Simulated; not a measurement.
## Single-point calculation, with input and output: Ta

The run: single-point calculation of Ta (1 atom in the cell). Method and program: DFT, LDA, plane waves, norm-conserving potentials.

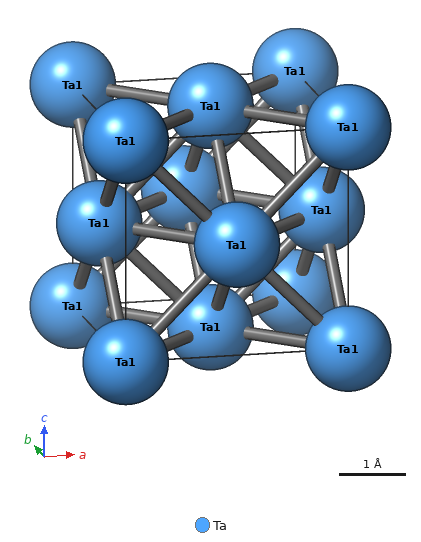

*The input geometry (ball-and-stick view of the cell 4 times as large as that of the calculation, set on its symmetry axes, seen slightly off an axis; atoms are numbered from 1 in the order of the input). An atom can appear more than once, as a periodic image.*

### Input
```yaml
crystal:
  lattice:
    - [0.0, 1.7470708616, 1.7470708616]
    - [1.7470708616, 0.0, 1.7470708616]
    - [1.7470708616, 1.7470708616, 0.0]
  atoms:
    - { symbol: Ta, position: [0.0, 0.0, 0.0] }
kpoints:
  mp_grid: { grid: [16, 16, 16] }
scf:
  max_iter: 80
hamiltonian:
  xc: lda
  pseudopotentials: { kind: nc }
output:
  forces: true
  stress: true
  eigenvalues: true
```

Launched with:
```bash
dft run input.yaml --threads 1 --pin off --max-ram 2048MiB --backend cpu --events-out ev --progress --plain --runs-dir out
```

### The program's output
```
Error: YAML parse error: `scf.occupations.method` is required: fixed only where the cell keeps a band gap throughout the run, explicit beside scf.occupations.values (under evaluate: without them), else a smearing such as fermi_dirac (scf.occupations.width is optional; its entry in the input reference gives the default)
```

### What the run reported

```tsv
quantity	value
outcome	refused by the program
space group (tolerance 0.01 Å)	Fm-3m (225)
hardware	1 thread of Arm Neoverse V2, 112 GiB of memory available, shared host
```

### Diagnosis

The input was spoiled on purpose: no occupation method (`scf.occupations`). The program refused the input: “YAML parse error: `scf.occupations.method` is required: fixed only where the cell keeps a band gap throughout the run, explicit beside scf.occupations.values (under evaluate: without them), else a smearing such as fermi_dirac (scf.occupations.width is optional; its entry in the input reference gives the default)”

The run behind this lasted 0.01 s of wall time on one thread of Arm Neoverse V2. The machine was shared, so the time is rough. The program was a development build.
